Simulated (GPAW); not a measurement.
# Deformation density of TlSe

TlSe in the cubic space group Pm3̄m, with a = 3.769 Å. Plotted is the density by PBE in GPAW (a 450 eV cutoff and 5 × 5 × 5 k-points) minus the superposed densities of free spherical atoms, in a plane that holds the shortest Tl–Se distance. The geometry is the one relaxed with PBE. Orange marks more electrons than in the free atoms, purple fewer; grey discs hide the 0.65 Å about each nucleus in or near the plane.

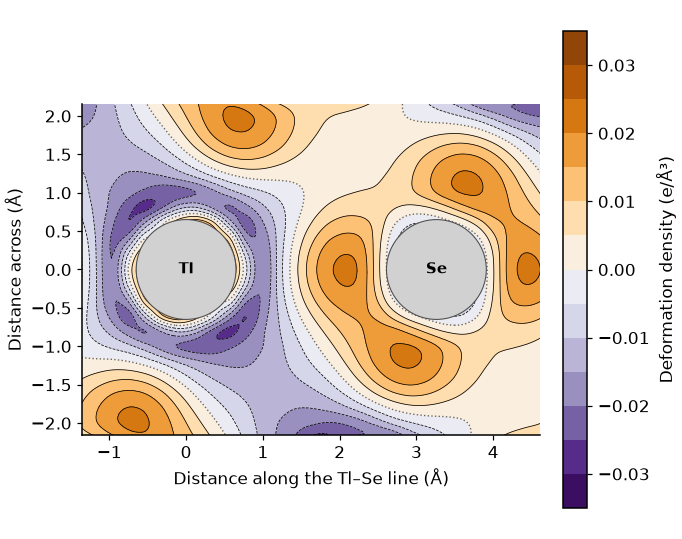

Tl and Se are 3.26 Å apart. Halfway between them the deformation density is 0.013 e/Å³. Counted over the region closer to an atom than to any other, the charges are Se −0.20 e and Tl +0.20 e (positive where electrons were lost). Charges counted in this way are much smaller than oxidation numbers. The structure is taken as given: this run doesn't tell whether it is the form that the compound takes at room conditions.

Unless a measurement is named, the values are calculated.

Run time: 4.7 s on 4 MPI ranks of Arm Neoverse V1, shared host (GPAW, SCF and density, PBE, TlSe, 2 atoms, k-mesh 5×5×5, cutoff 450 eV).
